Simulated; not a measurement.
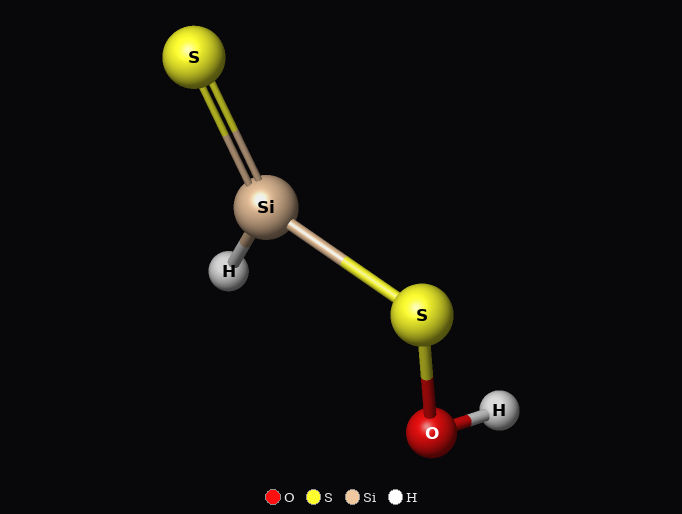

Rendered structure (ball-and-stick style). Multiple sticks mark multiple bonds (one Kekulé form).

Count the atoms of each element.

Answer. H2OS2Si, 6 atoms: 2 hydrogen, 1 oxygen, 2 sulfur and 1 silicon.

Write the SMILES.

Answer. OS[SiH]=S

Name some functional groups or characteristic bonds that it holds.

Answer. Among them: Si–H bond.

The parts below concern this one geometry. Atoms keep their numbers from picture to picture. The computed structure is the end point of a PBE0-D4/def2-TZVP optimisation. No frequency run is at hand to confirm it as a minimum.

### Shape

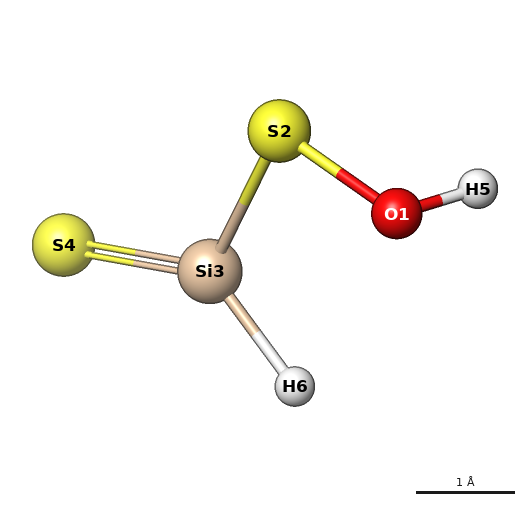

No frequency run is at hand to confirm it as a minimum.

Estimate the angles S2–O1–H5, O1–S2–Si3, S2–Si3–S4, S2–Si3–H6, S4–Si3–H6.

| angle | degrees |
| --- | --- |
| S2–O1–H5 | 107.5 |
| O1–S2–Si3 | 101.0 |
| S2–Si3–S4 | 124.2 |
| S2–Si3–H6 | 105.8 |
| S4–Si3–H6 | 130.0 |

### Dipole moment

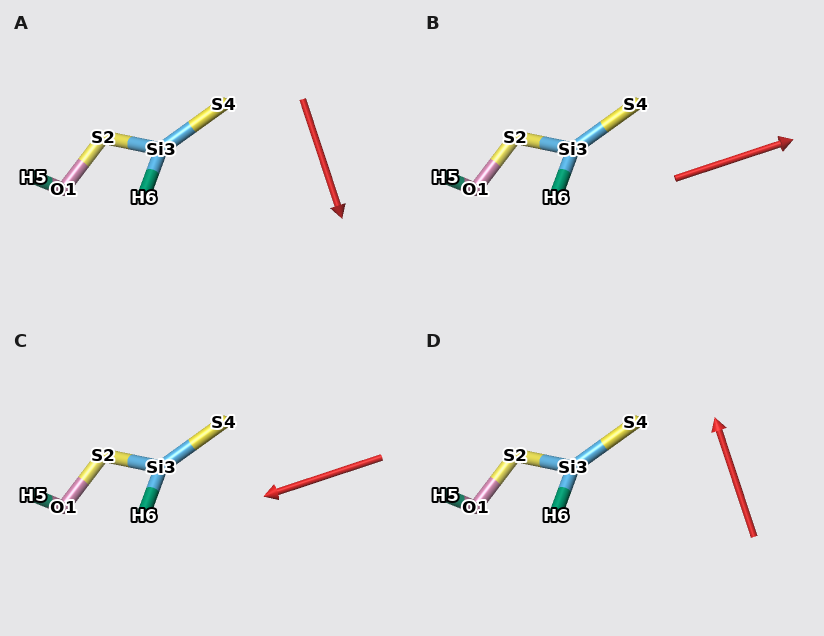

The same molecule four times, each with an arrow. No frequency run is at hand to confirm it as a minimum. Method: RKS PBE0-D4/def2-TZVP.

Which arrow points along the dipole moment, from the negative to the positive end?

Answer. C. The dipole moment is 3.61 D; it points from the side of S4 to the side of H5 (the outermost atoms at the two ends).

### Electronic properties

No frequency run is at hand to confirm it as a minimum. Properties computed with RKS PBE0-D4/def2-TZVPP.

What does the calculation give?

- HOMO energy (Kohn–Sham orbital): −7.27 eV
- LUMO energy (Kohn–Sham orbital): −2.11 eV
- HOMO–LUMO gap: 5.16 eV

### Charges

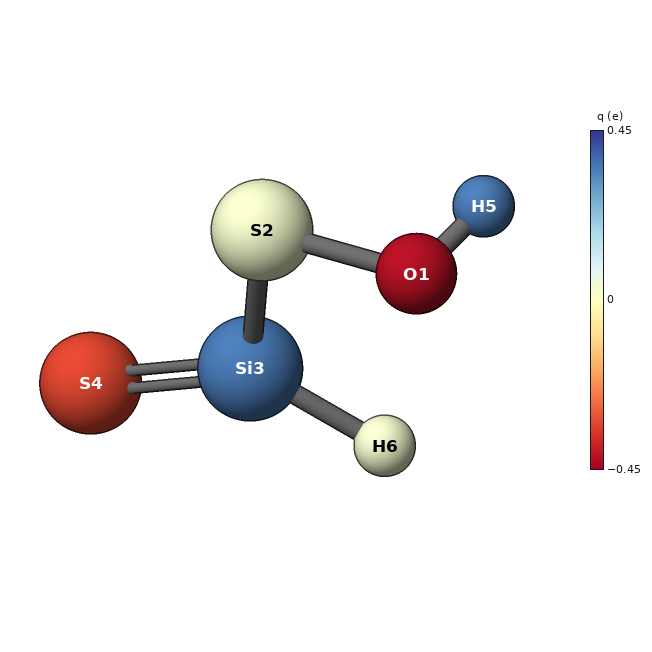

Atoms are coloured by their Mulliken charges. No frequency run is at hand to confirm it as a minimum. Method: RKS PBE0-D4/def2-TZVP.

List the Mulliken charges.

```
atom  value (e)
  O1      −0.41
  S2       0.02
 Si3       0.35
  S4      −0.32
  H5       0.34
  H6       0.03
```

Mulliken values depend strongly on the basis set and can even reverse the polarity of a bond.

Wall-clock times with 6 atoms in the input: PBE0-D4/def2-TZVPP, 3.2 s; PBE0-D4/def2-TZVP relaxation, 36 s. They ran on 2 threads of Arm Neoverse V1. Launch command: `dft run in.yaml --threads 2 --pin off --events-out ev --progress --plain --max-ram 4352MiB`. Each time covers all that its run computed. The hosts were shared with other jobs. The program was a development build.
